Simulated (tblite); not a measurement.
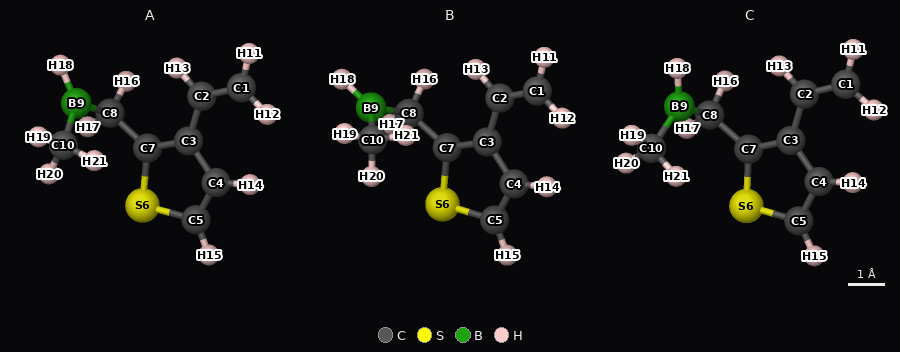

3 geometries from one relaxation of C$_{8}$H$_{11}$BS, in shuffled order. Style: ball-and-stick. Shown at a tilt.

Computed with tblite, GFN2-xTB geometry optimisation, gas phase. 

Order the frames from highest to lowest energy.

Answer. C, A, B. They are steps 0, 90, 132, at +7.61 kcal/mol, +0.96 kcal/mol relative to the last. The energy falls by 7.61 kcal/mol in 132 geometry steps. The largest moves after the best rigid fit, 1.54 Å, are those of H20 and H21. Largest moves by element: H 1.54 Å, C 0.71 Å, B 0.40 Å, S 0.32 Å. Some distances before and after: S6–C7 1.678 → 1.732 Å, C5–S6 1.679 → 1.724 Å, C2–C3 1.475 → 1.449 Å, C3–C7 1.399 → 1.375 Å. Among the angles between lasting bonds that change: S6–C5–H15 125.5° → 119.3°, C5–S6–C7 96.6° → 91.5°, B9–C10–H19 109.8° → 114.8°. Among other motions, torsion angles change about C8–B9 by about 55°. The run took 3.3 s on 1 thread of Intel(R) Xeon(R) Processor @ 2.50GHz (shared host).
